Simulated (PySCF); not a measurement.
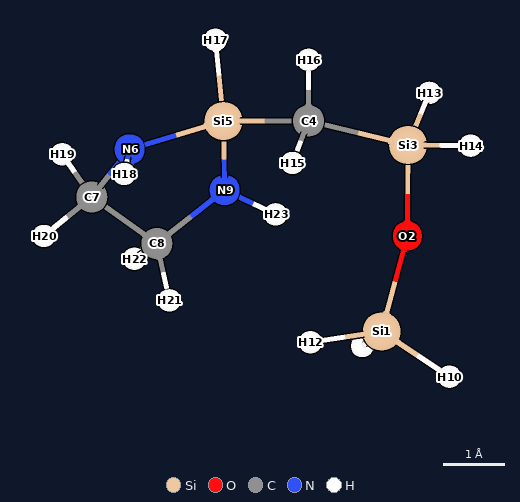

C3H14N2OSi3, before the relaxation. A ball-and-stick model, seen at a tilt.

The start comes from GFN2-xTB. Its atoms were then displaced at random by about 0.01 Å.

Computed with PBE0-D3(BJ)/def2-SVP geometry optimisation, gas phase (PySCF).

```xyz
23

Si    2.5366   -1.4131   -0.6141
O     2.4286    0.2209   -0.6871
Si    2.0917    1.7019   -0.0962
C     0.6064    1.6258    0.9990
Si   -0.9822    1.0795    0.0454
N    -2.1306    0.2020    1.0029
C    -2.6833   -0.8242    0.1467
C    -1.6172   -1.2818   -0.8673
N    -0.8730   -0.0973   -1.1659
H     3.9183   -1.7347   -0.3992
H     2.0065   -1.8538   -1.9044
H     1.6948   -1.8811    0.4916
H     1.8881    2.5381   -1.2875
H     3.2829    2.0973    0.6855
H     0.7611    0.9472    1.8436
H     0.3805    2.6205    1.4307
H    -1.6696    2.2662   -0.5149
H    -1.8794   -0.1399    1.9222
H    -3.5123   -0.3611   -0.4063
H    -3.1193   -1.6495    0.7270
H    -1.0148   -2.0703   -0.4313
H    -2.1030   -1.7180   -1.7671
H    -0.0631   -0.2509   -1.7914
```

Q: Where does the relaxation end?

A: After 32 geometry steps the energy has fallen by 48.1 kJ/mol. The largest move after the best rigid fit is that of H18, 0.88 Å. Largest moves by element: H 0.88 Å, Si 0.31 Å, N 0.27 Å, C 0.23 Å, O 0.16 Å. Among the contacts that change: C4–Si5 1.932 → 1.870 Å, Si1–H10 1.435 → 1.496 Å, Si5–N9 1.692 → 1.746 Å, O2–Si3 1.630 → 1.658 Å. Among the angles between lasting bonds that change: Si1–O2–Si3 154.6° → 143.4°, N6–Si5–H17 107.9° → 117.1°, O2–Si1–H11 103.7° → 111.5°. Among other motions, torsion angles change about O2–Si3 by about 30°, Si1–O2 by about 25°. The run took 31 min on 1 thread of Intel(R) Xeon(R) Processor @ 2.50GHz, with other jobs on the host.

History of the run:

```
step  E − E(0), kJ/mol
   0              0.00
   1            -32.90
   2            -34.67
   3            -35.74
   4            -37.11
   5            -38.76
   6            -39.75
   7            -40.55
   8            -40.88
   9            -41.59
  10            -42.33
  11            -42.97
  12            -43.68
  13            -43.97
  15            -44.61
  16            -45.06
  17            -45.75
  18            -46.28
  19            -46.65
  20            -46.82
  22            -47.34
  23            -47.42
  24            -47.57
  25            -47.71
  26            -47.78
  27            -47.88
  29            -48.00
  30            -48.05
  31            -48.10
  32            -48.12
```

Final geometry:

```xyz
23

Si    2.2403   -1.3380   -0.6527
O     2.5741    0.2855   -0.7108
Si    2.1575    1.7541   -0.0644
C     0.6509    1.5865    1.0351
Si   -0.8760    1.0714    0.0856
N    -1.9806    0.0867    0.9931
C    -2.5366   -0.9686    0.1631
C    -1.4162   -1.3711   -0.8061
N    -0.6216   -0.1851   -1.0995
H     3.5445   -2.0466   -0.4696
H     1.6389   -1.8191   -1.9294
H     1.3648   -1.6897    0.5057
H     1.8623    2.6953   -1.1887
H     3.3220    2.2903    0.7030
H     0.8585    0.8376    1.8183
H     0.4749    2.5572    1.5317
H    -1.4295    2.3187   -0.5458
H    -2.5545    0.4036    1.7633
H    -3.4306   -0.6400   -0.4079
H    -2.8425   -1.8371    0.7709
H    -0.7890   -2.1520   -0.3340
H    -1.8378   -1.8091   -1.7241
H    -0.4260   -0.0069   -2.0751
```

The end point in the same view:

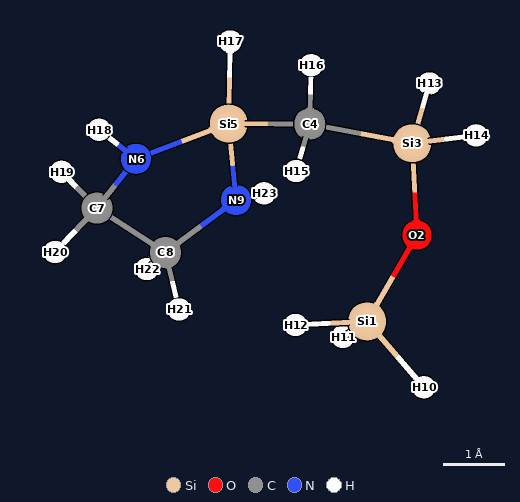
